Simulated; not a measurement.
# CuAgS2: the cost of one run

Program: an electronic-structure code. Level of theory: DFT PBE+U (U_eff = 7 eV on Cu d), plane waves, PAW. These are calculated values, not measurements.

### 1 Starting point

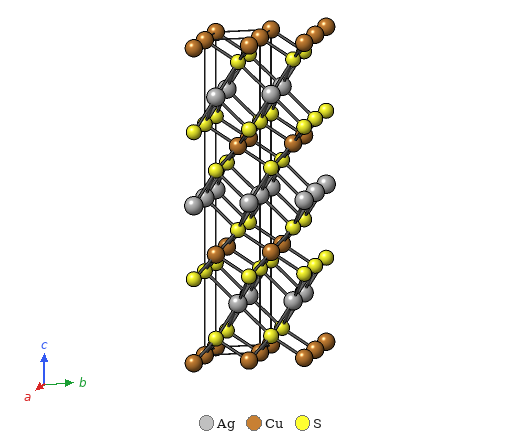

The starting structure, seen slightly off an axis (silver light grey, copper orange, sulfur yellow). 2×2×1 cells are drawn. Atoms on the faces are drawn again on the opposite ones. The cell drawn here is the conventional one.

As a file:

```cif
data_structure
_symmetry_space_group_name_H-M 'R-3m:H'
_symmetry_Int_Tables_number 166
_cell_length_a 3.5972
_cell_length_b 3.5972
_cell_length_c 19.5887
_cell_angle_alpha 90.000
_cell_angle_beta 90.000
_cell_angle_gamma 120.000
_cell_volume 219.51
loop_
_atom_site_label
_atom_site_type_symbol
_atom_site_symmetry_multiplicity
_atom_site_Wyckoff_symbol
_atom_site_fract_x
_atom_site_fract_y
_atom_site_fract_z
_atom_site_occupancy
Ag1 Ag 3 b 0.66667 0.33333 0.83333 1
Cu1 Cu 3 a 0.00000 0.00000 0.00000 1
S1 S 6 c 0.33333 0.66667 0.93337 1
```

Magnetic order typed: ferromagnetic.

### 2 From atoms, symmetry kept, no search

input.yaml reads:

```yaml
crystal:
  lattice:
    - [1.79858834, 1.03841547, 6.52956203]
    - [-1.79858834, 1.03841547, 6.52956203]
    - [0.0, -2.07683093, 6.52956203]
  atoms:
    - { symbol: Ag, position: [0.5, 0.5, 0.5] }
    - { symbol: Cu, position: [0.0, 0.0, 0.0], spin: 2.0 }
    - { symbol: S, position: [0.2667, 0.2667, 0.2667] }
    - { symbol: S, position: [0.7333, 0.7333, 0.7333] }
basis:
  ecutwfc: 420
  ecutrho_ratio: 4
kpoints:
  mp_grid: { grid: [6, 6, 6] }
hamiltonian:
  xc: pbe
  hubbard: { sites: [{ site: 1, l: d, u_eff: 7.0 }] }
scf:
  occupations: { method: gaussian, width: 0.05 }
  lower_state_search: "off"
  max_iter: 150
output:
  forces: true
  stress: true
  eigenvalues: true
  populations: true
  hubbard: { sites: [{ site: 1, l: d }] }
magnetization:
  spin_polarized: true
```

Launch:

```
> dft run input.yaml --threads 2 --pin off --max-ram 3072MiB --backend cpu --events-out ev --progress --plain --runs-dir out
```

What time and memory should one allow on 2 threads of AMD EPYC 9R14 (Zen 4), shared host?

About 5.5 s, with a peak of 0.52 GiB.
